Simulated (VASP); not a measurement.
# TiS₂, ZrS₂ and HfS₂: how the bands change down the column

TiS₂, ZrS₂ and HfS₂ in single layers of one structure, each calculated in VASP with the r²SCAN functional. They differ in one element alone, Ti, Zr and Hf, which stand in one column of the periodic table. Each panel has its zero at its own valence-band top.

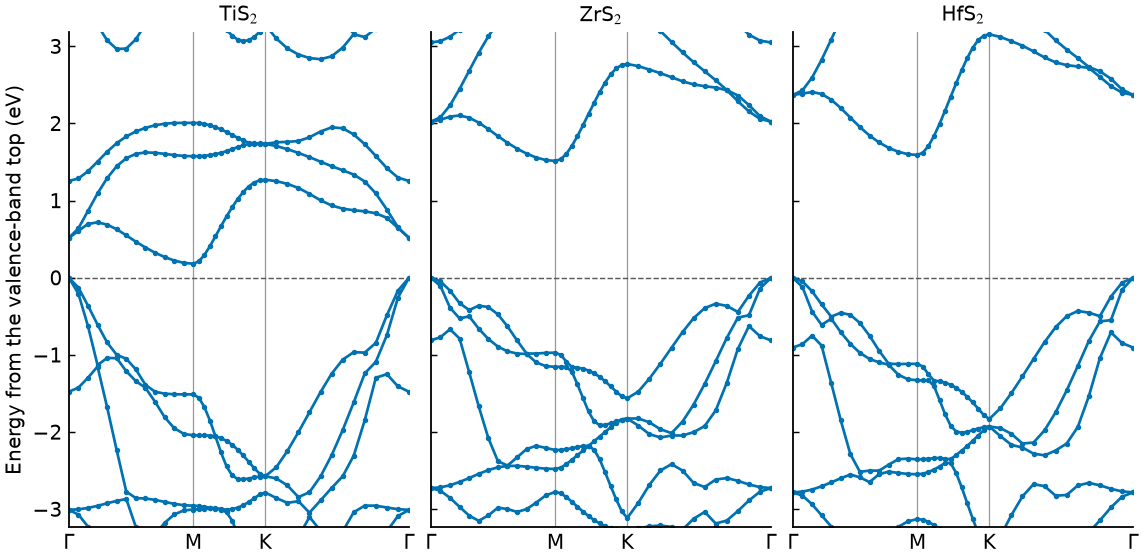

| compound | a (Å) | gap on the path (eV) | kind | valence top | conduction bottom |
| --- | --- | --- | --- | --- | --- |
| TiS₂ | 3.40 | 0.18 | indirect | Γ | M |
| ZrS₂ | 3.67 | 1.51 | indirect | Γ | M |
| HfS₂ | 3.62 | 1.59 | indirect | Γ | M |

From TiS₂ to HfS₂ the gap rises at each step, from 0.18 to 1.59 eV. All three gaps are indirect on this path. Spin–orbit coupling is left out, which matters most for the heaviest of them.

Wall times of the underlying runs (VASP, SCF and bands, r2SCAN+rVV10, 3 atoms, cutoff 350 eV), on shared hosts:

| formula | k-mesh | hardware | wall time |
| --- | --- | --- | --- |
| TiS2 | 12×12×1 | 4 MPI ranks of AMD EPYC 7R43 (Zen 3) | 1.9 min |
| ZrS2 | 9×9×1 | 4 MPI ranks of Intel Xeon Platinum 8259CL at 2.50GHz (Skylake/Cascade Lake) | 2.1 min |
| HfS2 | 12×12×1 | 4 MPI ranks of Intel Xeon Platinum 8488C (Sapphire Rapids) | 58 s |
